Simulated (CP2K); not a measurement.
# CH7PSi (SMILES C[SiH2]P): GFN2-xTB

What is the energy change on altering one bond length of CH7PSi at GFN2-xTB? 

The calculation is run with CP2K 2026.2.

**1. Starting point**

The species is CH7PSi (10 atoms), meant as a singlet with charge 0. As SMILES, `C[SiH2]P`. The shape is that of a GFN2-xTB optimisation. This is one conformer, not always the lowest.

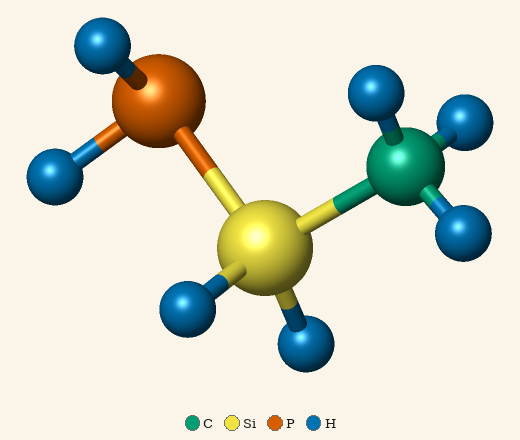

Viewed from a chosen angle; carbon teal, silicon yellow, phosphorus orange, hydrogen blue.

**2. Energy and forces at GFN2-xTB**

Contents of calc.inp:

```
&GLOBAL
    PROJECT calc
    RUN_TYPE ENERGY_FORCE
    PRINT_LEVEL MEDIUM
&END GLOBAL

&FORCE_EVAL
    METHOD QUICKSTEP
    &DFT
        # Quickstep
        &QS
            METHOD XTB
            EPS_DEFAULT 1.0E-10
            &XTB
                GFN_TYPE TBLITE
                &TBLITE
                    METHOD GFN2
                &END TBLITE
                CHECK_ATOMIC_CHARGES F
            &END XTB
        &END QS
        # no periodic images
        &POISSON
            PERIODIC NONE
            POISSON_SOLVER ANALYTIC
        &END POISSON
        # SCF settings
        &SCF
            SCF_GUESS ATOMIC
            EPS_SCF 1.0E-06
            MAX_SCF 150
            ADDED_MOS 2
            &DIAGONALIZATION
                ALGORITHM STANDARD
            &END DIAGONALIZATION
            &MIXING
                METHOD DIRECT_P_MIXING
                ALPHA 0.4
            &END MIXING
            &SMEAR ON
                METHOD FERMI_DIRAC
                ELECTRONIC_TEMPERATURE [K] 300
            &END SMEAR
        &END SCF
        # extra output
        &PRINT
            &MOMENTS
                PERIODIC F
                REFERENCE COM
                MAX_MOMENT 1
            &END MOMENTS
            &MO ON
                ENERGIES T
                OCCUPATION_NUMBERS T
                NDIGITS 6
                &EACH
                    QS_SCF 0
                &END EACH
                ADD_LAST NUMERIC
            &END MO
            &HIRSHFELD OFF
            &END HIRSHFELD
        &END PRINT
    &END DFT
    # atoms, cell and kinds
    &SUBSYS
        &CELL
            ABC 19.9 19 19.5
            PERIODIC NONE
        &END CELL
        &COORD
            C      8.694235    10.306075     8.688905
            Si     9.558885     8.940725     9.686375
            P     10.950475     9.948245    11.130005
            H      7.976505     9.885855     7.991555
            H      9.407435    10.894905     8.118115
            H      8.160695    10.986045     9.346995
            H     10.248255     8.013955     8.776855
            H      8.592695     8.180545    10.487625
            H     11.591675     8.783455    11.508445
            H     11.923495    10.246545    10.193365
        &END COORD
    &END SUBSYS
    # extra output
    &PRINT
        &FORCES ON
        &END FORCES
    &END PRINT
&END FORCE_EVAL
```

The run is started by

```console
$ OMP_NUM_THREADS=1 cp2k.psmp -i calc.inp -o calc.out
```

Output:

```text
CP2K| version string:                                       CP2K version 2026.2
[...]
 GLOBAL| Method name                                                        CP2K
[...]
 GLOBAL| Run type                                                   ENERGY_FORCE
[...]
                             - Atoms:                                         10
[...]
                             - Spherical basis functions:                     29
[...]
 Number of electrons:                                                         20
[...]
  *** SCF run converged in    17 steps ***
[...]
  Fermi energy:                                                -0.23602057745796
[...]
 TB_DIPOLE| Moment [Debye]         -0.85101268      -1.01474764      -1.29347988
 TB_DIPOLE| Derivative [a.u.]       0.00000000       0.00000000       0.00000000
[...]
 ENERGY| Total FORCE_EVAL ( QS ) energy [hartree]             -9.943543305273005
 FORCES| Atomic forces [hartree/bohr]
 FORCES|   Atom     x               y               z               |f|
 FORCES|      1  4.58519607E-05 -2.07127539E-04 -9.36382021E-05   2.31888621E-04
 FORCES|      2 -1.66876144E-04  2.99488934E-05 -2.59526601E-04   3.09997807E-04
 FORCES|      3  1.24200753E-04  2.32473551E-05  2.17508741E-04   2.51547846E-04
 FORCES|      4  2.40099057E-05  4.55227775E-05  5.90426009E-05   7.83251400E-05
 FORCES|      5 -7.52852167E-06 -4.26992736E-05 -3.44455463E-05   5.53751051E-05
 FORCES|      6 -6.12011969E-05  1.49509016E-04  1.09155746E-04   1.94970535E-04
 FORCES|      7  2.92858254E-05 -1.44521774E-05 -2.55258487E-05   4.14498969E-05
 FORCES|      8  3.69302524E-05 -1.01278590E-06  8.37906006E-06   3.78824224E-05
 FORCES|      9  6.12785346E-06 -1.79032732E-05  1.15187131E-04   1.16731114E-04
 FORCES|     10 -3.08006884E-05  3.49670065E-05 -9.61370804E-05   1.06834976E-04
 FORCES| Sum     5.20078230E-17  3.80419437E-17  1.07579961E-16
 FORCES| Total atomic force                                       1.25401160E-16
[...]
```

Wall time 0.34 s (1 thread of Arm Neoverse V1, shared host).

**3. The distorted shape**

Contents of calc.inp:

```
&GLOBAL
 PROJECT calc
 RUN_TYPE ENERGY_FORCE
 PRINT_LEVEL MEDIUM
&END GLOBAL

&FORCE_EVAL
 METHOD QS
 &DFT
  CHARGE 0
  MULTIPLICITY 1
  &QS
   METHOD XTB
   EPS_DEFAULT 1.0E-10
   &XTB
    GFN_TYPE TBLITE
    &TBLITE
     METHOD GFN2
    &END TBLITE
    CHECK_ATOMIC_CHARGES F
   &END XTB
  &END QS
  &POISSON
   PERIODIC NONE
   POISSON_SOLVER ANALYTIC
  &END POISSON
  &SCF
   SCF_GUESS ATOMIC
   EPS_SCF 1.0E-06
   MAX_SCF 150
   ADDED_MOS 2
   &DIAGONALIZATION
    ALGORITHM STANDARD
   &END DIAGONALIZATION
   &MIXING
    METHOD DIRECT_P_MIXING
    ALPHA 0.4
   &END MIXING
   &SMEAR ON
    METHOD FERMI_DIRAC
    ELECTRONIC_TEMPERATURE [K] 300
   &END SMEAR
  &END SCF
  &PRINT
   &MOMENTS
    PERIODIC F
    REFERENCE COM
    MAX_MOMENT 1
   &END MOMENTS
   &MO ON
    ENERGIES T
    OCCUPATION_NUMBERS T
    NDIGITS 6
    &EACH
     QS_SCF 0
    &END EACH
    ADD_LAST NUMERIC
   &END MO
   &HIRSHFELD OFF
   &END HIRSHFELD
  &END PRINT
 &END DFT
 &SUBSYS
  &CELL
   ABC [angstrom] 19.9 19.1 19.5
   PERIODIC NONE
  &END CELL
  &COORD
   C      8.694235    10.288076     8.688905
   Si     9.558885     8.922726     9.686375
   P     10.950475     9.930246    11.130005
   H      7.976505     9.867856     7.991555
   H      9.407435    10.876906     8.118115
   H      8.053983    11.104044     9.478618
   H     10.248255     7.995956     8.776855
   H      8.592695     8.162546    10.487625
   H     11.591675     8.765456    11.508445
   H     11.923495    10.228546    10.193365
  &END COORD
 &END SUBSYS
 &PRINT
  &FORCES ON
  &END FORCES
 &END PRINT
&END FORCE_EVAL
```

The run is started by

```console
$ OMP_NUM_THREADS=1 cp2k.psmp -i calc.inp > calc.out 2>&1
```

Output:

```text
CP2K| version string:                                       CP2K version 2026.2
[...]
 GLOBAL| Method name                                                        CP2K
[...]
 GLOBAL| Run type                                                   ENERGY_FORCE
[...]
                             - Atoms:                                         10
[...]
                             - Spherical basis functions:                     29
[...]
 Number of electrons:                                                         20
[...]
  *** SCF run converged in    17 steps ***
[...]
  Fermi energy:                                                -0.23688894688217
[...]
 TB_DIPOLE| Moment [Debye]         -0.82486870      -1.09268839      -1.44762159
 TB_DIPOLE| Derivative [a.u.]       0.00000000       0.00000000       0.00000000
[...]
 ENERGY| Total FORCE_EVAL ( QS ) energy [hartree]             -9.925483083908100
 FORCES| Atomic forces [hartree/bohr]
 FORCES|   Atom     x               y               z               |f|
 FORCES|      1 -2.80291974E-02  3.53373745E-02  3.60516131E-02   5.77415340E-02
 FORCES|      2 -2.42707175E-03  2.63068920E-03  1.21795419E-03   3.78082205E-03
 FORCES|      3 -5.81033413E-05 -9.88011308E-05 -8.78668582E-06   1.14955937E-04
 FORCES|      4 -2.01581002E-03  3.25035377E-03  3.44489165E-03   5.14738460E-03
 FORCES|      5 -2.75935638E-03  2.69861839E-03  3.31915709E-03   5.09051987E-03
 FORCES|      6  3.46242852E-02 -4.36260016E-02 -4.37137800E-02   7.08022860E-02
 FORCES|      7  1.80483600E-04 -3.88396811E-05 -2.38249325E-04   3.01406025E-04
 FORCES|      8  3.18902249E-04 -1.59352000E-04 -1.41666120E-04   3.83615686E-04
 FORCES|      9  1.09844616E-04  9.33929029E-06  1.13480300E-04   1.58211379E-04
 FORCES|     10  5.60231996E-05 -3.38070379E-06 -4.46141778E-05   7.16969519E-05
 FORCES| Sum     5.60668048E-17 -6.35461058E-17  2.64951906E-17
 FORCES| Total atomic force                                       8.87895787E-17
[...]
```

Run time: 0.34 s. Hardware: 1 thread of Arm Neoverse V1, shared host.

**4. What came out**

At GFN2-xTB:

```
                                                         quantity        value
                                        first shape: total energy  -9.94354 Eh
           first shape: dipole moment (from atomic charges alone)       1.85 D
                                         first shape: HOMO energy    -10.31 eV
                                         first shape: LUMO energy     -5.53 eV
                                       first shape: HOMO–LUMO gap      4.79 eV
                            first shape: largest force on an atom   0.016 eV/Å
                                    distorted shape: total energy  -9.92548 Eh
       distorted shape: dipole moment (from atomic charges alone)       1.99 D
                                     distorted shape: HOMO energy    -10.31 eV
                                     distorted shape: LUMO energy     -5.55 eV
                                   distorted shape: HOMO–LUMO gap      4.76 eV
                        distorted shape: largest force on an atom   3.641 eV/Å
energy change with the C1–H6 bond stretched from 1.086 to 1.304 Å     0.491 eV
```

In words: With the C1–H6 bond stretched from 1.086 to 1.304 Å the energy rises by 0.49 eV (11.3 kcal/mol). The dipole (first shape) comes from point charges on the atoms alone, without atomic dipoles, so it is partial. The dipole (distorted shape) comes from point charges on the atoms alone, without atomic dipoles, so it is partial.
